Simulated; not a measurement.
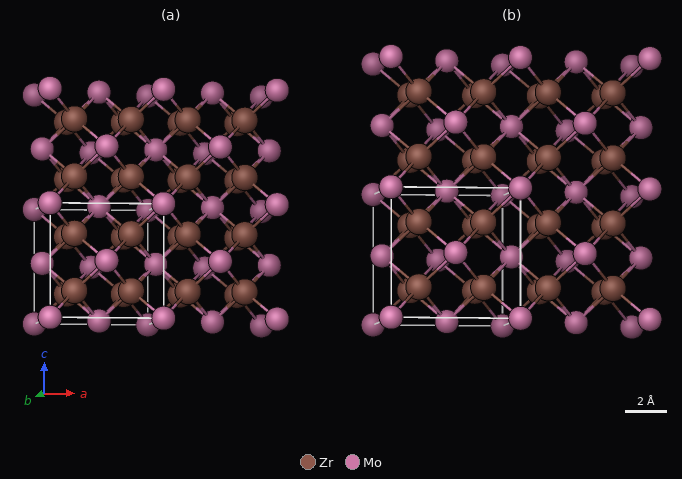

The structure of solid Zr2Mo (built on the fluorite_225 type) (coarse preliminary run) before (left) and after (right) a relaxation, at one scale.

The picture is a ball-and-stick view of the conventional cell (4 times the calculation's cell), repeated 2 × 1 × 2 with one cell outlined, seen from a free direction. Lengths and directions refer to the drawn axes.

Case: fluorite type (Fm-3m, No. 225).

The calculation used DFT PBE, scalar-relativistic, plane waves, PAW.

Input
```yaml
crystal:
  lattice:
    - [0.0, 2.8484298694, 2.8484298694]
    - [2.8484298694, 0.0, 2.8484298694]
    - [2.8484298694, 2.8484298694, 0.0]
  atoms:
    - { symbol: Zr, position: [0.25, 0.25, 0.25] }
    - { symbol: Zr, position: [0.75, 0.75, 0.75] }
    - { symbol: Mo, position: [0.0, 0.0, 0.0] }
basis:
  ecutwfc: 420
kpoints:
  mp_grid: { grid: [6, 6, 6] }
hamiltonian:
  xc: pbe
scf:
  occupations: { method: gaussian, width: 0.1 }
  lower_state_search: "off"
output:
  forces: true
  stress: true
  eigenvalues: true
relax:
  adjacent_minimum: "off"
  f_tol: 0.04
  max_steps: 70
  cell: { stress_tol: 0.4 }
```

Command:
```bash
dft run input.yaml --threads 1 --pin off --max-ram 2560MiB --backend cpu --events-out ev --progress --plain --runs-dir out
```

> Describe what moved and what it gained.

No atom moves by more than 0.005 Å relative to the cell. Cell: a = b = c 5.697 → 6.492 Å (+13.9 %). Volume +48.0 %. Among the contacts that change: Zr1–Zr2 2.848 → 3.246 Å, Zr1–Mo3 2.467 → 2.811 Å. The space group stays Fm-3m (No. 225). The energy falls by 1464 meV per atom in 5 accepted moves (7 points after the start). All forces vanish by symmetry, so only the cell relaxes. Pressure: 84.50 GPa at the start and 0.08 GPa at the end. At 2 points the geometry stayed and the basis and grid were re-selected for the new cell (energy shift of 8.7 meV per atom at most each time).

Cost: the PBE cell relaxation behind this (3 atoms in its input) took 6.3 s on one thread of Intel Xeon 6975P-C (Granite Rapids), with a peak memory of 0.38 GiB. The host was shared, and the program was a development build.
